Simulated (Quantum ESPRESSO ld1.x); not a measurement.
**Atomic calculation, with input and output: Lr³⁺**

- system: the lawrencium ion Lr³⁺ in the configuration [Xe] 4f14 5d10 5f14 6s2 6p5 7p1 (high spin).
- method: scalar-relativistic Kohn-Sham, exchange-only LDA, spin-polarised, spherical densities, point nucleus (Quantum ESPRESSO ld1.x 7.5)

## Key numbers

| quantity | value |
| --- | --- |
| outcome | converged |
| total energy | −37517.1343 hartree |
| kinetic energy | 47002.2098 hartree |
| electron–nucleus energy | −97561.0787 hartree |
| Hartree energy | 13594.5207 hartree |
| exchange–correlation energy | −552.786061 hartree |
| radius at density 0.001 e/bohr³ | 4.36 bohr |
| SCF iterations | 27 |
| hardware | 1 CPU thread, shared host |
| wall time | 1.1 s |

## Input file
```
 &input
    zed=103.0,
    iswitch=1,
    rel=1,
    lsd=1,
    dft='SLA-NOC',
    config='[Hg] 5f14 6p5 7p1',
    prefix='ld1',
    max_out_wfc=37,
    file_charge='ld1.rho',
 /
```

Run as:
```bash
OMP_NUM_THREADS=1 ld1.x < ld1.in > ld1.out
```

## Log
```
     Program LD1 v.7.5 starts

     --------------------------- All-electron run ----------------------------

     scalar relativistic calculation

     atomic number is103.00
     dft =SLA-NOC   lsd =1 sic =0 latt =0  beta=0.20 tr2=1.0E-14
     Exchange-correlation= SLA-NOC
                           (   1   0   0   0   0   0   0)
     mesh =2155 r(mesh) =  99.21319 a.u. xmin = -8.00 dx = 0.00800
     1 Ry =  13.60569312 eV, c = 137.03599908

     n l     nl                  e(Ry)          e(Ha)          e(eV)
     1 0     1S 1( 1.00)    -11338.5145     -5669.2573   -154268.3494
     2 0     2S 1( 1.00)     -2220.3346     -1110.1673    -30209.1917
     2 1     2P 1( 3.00)     -1753.1109      -876.5555    -23852.2891
     3 0     3S 1( 1.00)      -581.5144      -290.7572     -7911.9064
     3 1     3P 1( 3.00)      -455.2544      -227.6272     -6194.0520
     4 0     4S 1( 1.00)      -159.0658       -79.5329     -2164.2010
     4 1     4P 1( 3.00)      -118.1150       -59.0575     -1607.0358
     3 2     3D 1( 5.00)      -365.8252      -182.9126     -4977.3054
     5 0     5S 1( 1.00)       -39.0185       -19.5093      -530.8743
     5 1     5P 1( 3.00)       -25.7375       -12.8688      -350.1767
     4 2     4D 1( 5.00)       -84.0564       -42.0282     -1143.6450
     6 0     6S 1( 1.00)        -7.5393        -3.7697      -102.5778
     5 2     5D 1( 5.00)       -13.8931        -6.9466      -189.0258
     4 3     4F 1( 7.00)       -50.2549       -25.1274      -683.7527
     5 3     5F 1( 7.00)        -3.1519        -1.5759       -42.8836
     6 1     6P 1( 3.00)        -4.4399        -2.2199       -60.4077
     7 1     7P 1( 1.00)        -1.4711        -0.7356       -20.0157
     1 0     1S 2( 1.00)    -11338.5096     -5669.2548   -154268.2819
     2 0     2S 2( 1.00)     -2220.3318     -1110.1659    -30209.1529
     2 1     2P 2( 3.00)     -1753.1072      -876.5536    -23852.2380
     3 0     3S 2( 1.00)      -581.5121      -290.7561     -7911.8753
     3 1     3P 2( 3.00)      -455.2520      -227.6260     -6194.0193
     4 0     4S 2( 1.00)      -159.0619       -79.5310     -2164.1477
     4 1     4P 2( 3.00)      -118.1107       -59.0553     -1606.9776
     3 2     3D 2( 5.00)      -365.8228      -182.9114     -4977.2730
     5 0     5S 2( 1.00)       -39.0110       -19.5055      -530.7722
     5 1     5P 2( 3.00)       -25.7296       -12.8648      -350.0693
     4 2     4D 2( 5.00)       -84.0519       -42.0259     -1143.5839
     6 0     6S 2( 1.00)        -7.4836        -3.7418      -101.8198
     5 2     5D 2( 5.00)       -13.8806        -6.9403      -188.8556
     4 3     4F 2( 7.00)       -50.2508       -25.1254      -683.6966
     5 3     5F 2( 7.00)        -3.1176        -1.5588       -42.4177
     6 1     6P 2( 2.00)        -4.3675        -2.1837       -59.4224
     7 1     7P 2( 0.00)        -1.2947        -0.6474       -17.6158

     final scf error:  4.1E-15 reached in  27 iterations

     Etot =  -75034.268682 Ry,  -37517.134341 Ha,-1020893.233401 eV
     Total magnetization:    2.00 Bohr mag.

     Ekin =   94004.419595 Ry,   47002.209797 Ha, 1278995.285210 eV
     Encl = -195122.157463 Ry,  -97561.078732 Ha,-2654772.195943 eV
     Eh   =   27189.041308 Ry,   13594.520654 Ha,  369925.752351 eV
     Exc  =   -1105.572122 Ry,    -552.786061 Ha,  -15042.075020 eV

     normalization and overlap integrals

     s(1S/1S) =  1.000000  <r> =   0.0114  <r2> =    0.0002  r(max) =   0.0065
     s(1S/2S) = -0.072807
     s(1S/3S) = -0.031409
     s(1S/4S) = -0.016193
     s(1S/5S) = -0.008546
     s(1S/6S) = -0.003847
     s(2S/2S) =  1.000000  <r> =   0.0478  <r2> =    0.0027  r(max) =   0.0400
     s(2S/3S) = -0.021256
     s(2S/4S) = -0.010401
     s(2S/5S) = -0.005417
     s(2S/6S) = -0.002431
     s(2P/2P) =  1.000000  <r> =   0.0463  <r2> =    0.0026  r(max) =   0.0358
     s(2P/3P) = -0.015301
     s(2P/4P) = -0.007177
     s(2P/5P) = -0.003593
     s(2P/6P) = -0.001413
     s(2P/7P) = -0.000578
     s(3S/3S) =  1.000000  <r> =   0.1239  <r2> =    0.0176  r(max) =   0.1141
     s(3S/4S) = -0.007826
     s(3S/5S) = -0.003900
     s(3S/6S) = -0.001732
     s(3P/3P) =  1.000000  <r> =   0.1312  <r2> =    0.0200  r(max) =   0.1207
     s(3P/4P) = -0.006220
     s(3P/5P) = -0.002979
     s(3P/6P) = -0.001161
     s(3P/7P) = -0.000474
     s(4S/4S) =  1.000000  <r> =   0.2655  <r2> =    0.0795  r(max) =   0.2539
     s(4S/5S) = -0.002931
     s(4S/6S) = -0.001262
     s(4P/4P) =  1.000000  <r> =   0.2919  <r2> =    0.0967  r(max) =   0.2773
     s(4P/5P) = -0.002302
     s(4P/6P) = -0.000873
     s(4P/7P) = -0.000355
     s(3D/3D) =  1.000000  <r> =   0.1202  <r2> =    0.0169  r(max) =   0.0996
     s(3D/4D) = -0.004559
     s(3D/5D) = -0.001958
     s(5S/5S) =  1.000000  <r> =   0.5340  <r2> =    0.3188  r(max) =   0.5134
     s(5S/6S) = -0.000889
     s(5P/5P) =  1.000000  <r> =   0.6104  <r2> =    0.4183  r(max) =   0.5788
     s(5P/6P) = -0.000604
     s(5P/7P) = -0.000243
     s(4D/4D) =  1.000000  <r> =   0.3014  <r2> =    0.1044  r(max) =   0.2795
     s(4D/5D) = -0.001709
     s(6S/6S) =  1.000000  <r> =   1.1635  <r2> =    1.5107  r(max) =   1.0717
     s(5D/5D) =  1.000000  <r> =   0.7024  <r2> =    0.5604  r(max) =   0.6423
     s(4F/4F) =  1.000000  <r> =   0.2898  <r2> =    0.0973  r(max) =   0.2382
     s(4F/5F) = -0.000952
     s(5F/5F) =  1.000000  <r> =   0.9751  <r2> =    1.1442  r(max) =   0.7659
     s(6P/6P) =  1.000000  <r> =   1.4664  <r2> =    2.4123  r(max) =   1.3090
     s(6P/7P) = -0.000121
     s(7P/7P) =  1.000000  <r> =   3.4899  <r2> =   13.4948  r(max) =   3.2585
     s(1S/1S) =  1.000000  <r> =   0.0114  <r2> =    0.0002  r(max) =   0.0065
     s(1S/2S) = -0.072807
     s(1S/3S) = -0.031409
     s(1S/4S) = -0.016193
     s(1S/5S) = -0.008546
     s(1S/6S) = -0.003860
     s(2S/2S) =  1.000000  <r> =   0.0478  <r2> =    0.0027  r(max) =   0.0400
     s(2S/3S) = -0.021256
     s(2S/4S) = -0.010401
     s(2S/5S) = -0.005417
     s(2S/6S) = -0.002439
     s(2P/2P) =  1.000000  <r> =   0.0463  <r2> =    0.0026  r(max) =   0.0358
     s(2P/3P) = -0.015301
     s(2P/4P) = -0.007177
     s(2P/5P) = -0.003594
     s(2P/6P) = -0.001420
     s(2P/7P) = -0.000591
     s(3S/3S) =  1.000000  <r> =   0.1239  <r2> =    0.0176  r(max) =   0.1141
     s(3S/4S) = -0.007826
     s(3S/5S) = -0.003900
     s(3S/6S) = -0.001738
     s(3P/3P) =  1.000000  <r> =   0.1312  <r2> =    0.0200  r(max) =   0.1207
     s(3P/4P) = -0.006220
     s(3P/5P) = -0.002979
     s(3P/6P) = -0.001166
     s(3P/7P) = -0.000485
     s(4S/4S) =  1.000000  <r> =   0.2655  <r2> =    0.0795  r(max) =   0.2539
     s(4S/5S) = -0.002931
     s(4S/6S) = -0.001266
     s(4P/4P) =  1.000000  <r> =   0.2919  <r2> =    0.0967  r(max) =   0.2773
     s(4P/5P) = -0.002302
     s(4P/6P) = -0.000877
     s(4P/7P) = -0.000363
     s(3D/3D) =  1.000000  <r> =   0.1202  <r2> =    0.0169  r(max) =   0.0996
     s(3D/4D) = -0.004559
     s(3D/5D) = -0.001959
     s(5S/5S) =  1.000000  <r> =   0.5340  <r2> =    0.3188  r(max) =   0.5134
     s(5S/6S) = -0.000891
     s(5P/5P) =  1.000000  <r> =   0.6103  <r2> =    0.4181  r(max) =   0.5788
     s(5P/6P) = -0.000607
     s(5P/7P) = -0.000249
     s(4D/4D) =  1.000000  <r> =   0.3014  <r2> =    0.1044  r(max) =   0.2795
     s(4D/5D) = -0.001710
     s(6S/6S) =  1.000000  <r> =   1.1612  <r2> =    1.5050  r(max) =   1.0632
     s(5D/5D) =  1.000000  <r> =   0.7019  <r2> =    0.5595  r(max) =   0.6423
     s(4F/4F) =  1.000000  <r> =   0.2898  <r2> =    0.0973  r(max) =   0.2382
     s(4F/5F) = -0.000957
     s(5F/5F) =  1.000000  <r> =   0.9688  <r2> =    1.1270  r(max) =   0.7598
     s(6P/6P) =  1.000000  <r> =   1.4613  <r2> =    2.3937  r(max) =   1.2986
     s(6P/7P) = -0.000124
     s(7P/7P) =  1.000000  <r> =   3.4868  <r2> =   13.5651  r(max) =   3.1812

     ------------------------ End of All-electron run ------------------------
```

## Orbitals

```
orbital  occupation  energy (eV)  ⟨r⟩ (bohr)  outer maximum (bohr)
  1s up           1    −154268.3     0.01138               0.00650
1s down           1    −154268.3     0.01138               0.00650
  2s up           1     −30209.2     0.04778                0.0400
2s down           1     −30209.2     0.04778                0.0400
  2p up           3     −23852.3     0.04635                0.0358
2p down           3     −23852.2     0.04635                0.0358
  3s up           1      −7911.9      0.1239                 0.114
3s down           1      −7911.9      0.1239                 0.114
  3p up           3      −6194.1      0.1312                 0.121
3p down           3      −6194.0      0.1312                 0.121
  3d up           5      −4977.3      0.1202                0.0996
3d down           5      −4977.3      0.1202                0.0996
  4s up           1      −2164.2      0.2655                 0.254
4s down           1      −2164.1      0.2655                 0.254
  4p up           3      −1607.0      0.2919                 0.277
4p down           3      −1607.0      0.2919                 0.277
  4d up           5      −1143.6      0.3014                 0.280
4d down           5      −1143.6      0.3014                 0.280
  4f up           7     −683.753      0.2898                 0.238
4f down           7     −683.697      0.2898                 0.238
  5s up           1     −530.874      0.5340                 0.513
5s down           1     −530.772      0.5340                 0.513
  5p up           3     −350.177      0.6104                 0.579
5p down           3     −350.069      0.6103                 0.579
  5d up           5     −189.026      0.7024                 0.642
5d down           5     −188.856      0.7019                 0.642
  6s up           1     −102.578       1.163                  1.07
6s down           1     −101.820       1.161                  1.06
  6p up           3      −60.408       1.466                  1.31
6p down           2      −59.422       1.461                  1.30
  5f up           7      −42.884      0.9751                 0.766
5f down           7      −42.418      0.9688                 0.760
  7p up           1      −20.016       3.490                  3.26
7p down           0      −17.616       3.487                  3.18
```

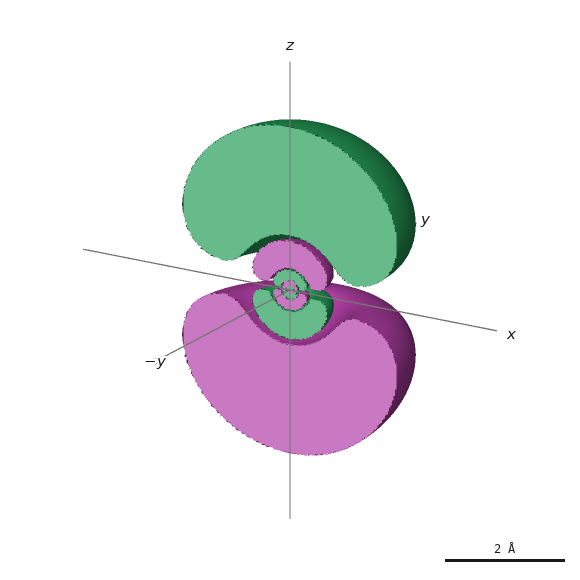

Fig. 1: One occupied orbital of up spin is shown. The surface of constant |ψ| that holds about 90 % of the electron is drawn, green where ψ is positive and pink where it is negative, with the half in front of the xz plane cut away and the cut face painted. The radial function comes from the spherical calculation and is multiplied by a real spherical harmonic; the overall sign is chosen so that the largest lobe of P(r) is positive; at the scalar-relativistic level it is the large component. It is 7p(z) of up spin. It has the nodal plane xy and 5 radial nodes, at r = 0.0510, 0.144, 0.326, 0.704 and 1.74 bohr; only the outer 3 can be made out at this scale. The outermost maximum of P² lies at 3.26 bohr, ⟨r⟩ = 3.49 bohr, 90 % of the charge lies within 4.91 bohr, and the eigenvalue is −20.0 eV, with 1 electron in the shell for this spin.

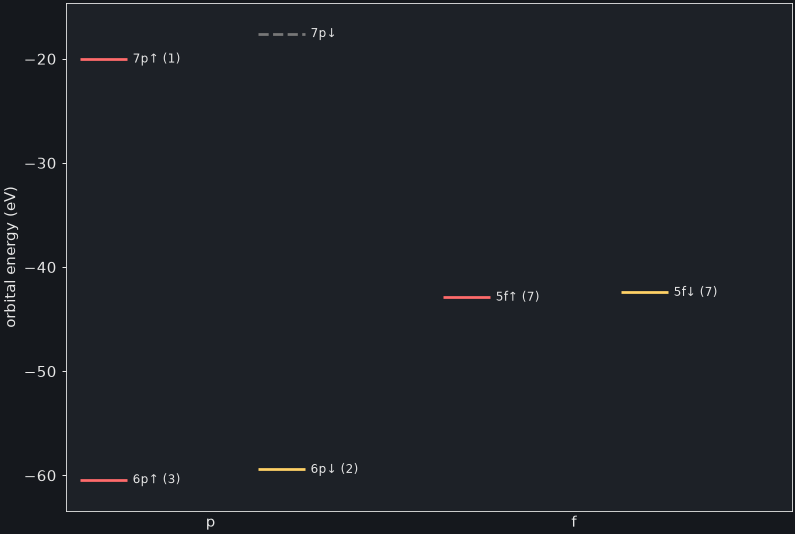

Fig. 2: The outer levels are drawn (occupations in brackets, up spins at the left of each column and down spins at the right, empty levels dashed). The highest occupied level is 7p up at −20.0 eV. From the top down the occupied levels run 7p up (−20.0 eV), 5f down (−42.4 eV), 5f up (−42.9 eV), 6p down (−59.4 eV), 6p up (−60.4 eV). The lowest empty level drawn is 7p down at −17.6 eV. The largest exchange splitting (down less up) among the shells drawn in both spins is that of 7p, 2.40 eV. The open 6p shell lies under a filled one.

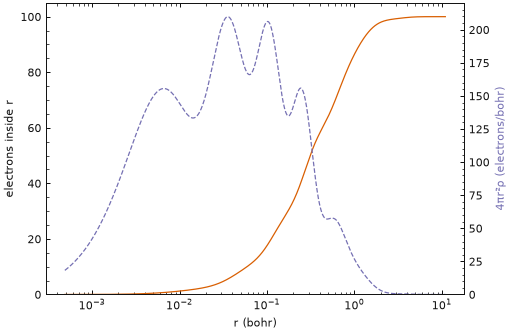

Fig. 3: The number of electrons inside radius r (solid) and the radial density 4πr²ρ (dashed). The count levels off at 100 electrons. Half of them lie within 0.312 bohr, 90 % within 1.16 bohr and 99 % within 2.62 bohr. The radial density has minima at 0.0143, 0.0631, 0.176 and 0.489 bohr, where the count stands at 1.8, 10.7, 30.3 and 63.3; these part the shells that the density resolves.

Hardware: one thread of Intel Xeon at 2.6 GHz. The machine was shared with other jobs.
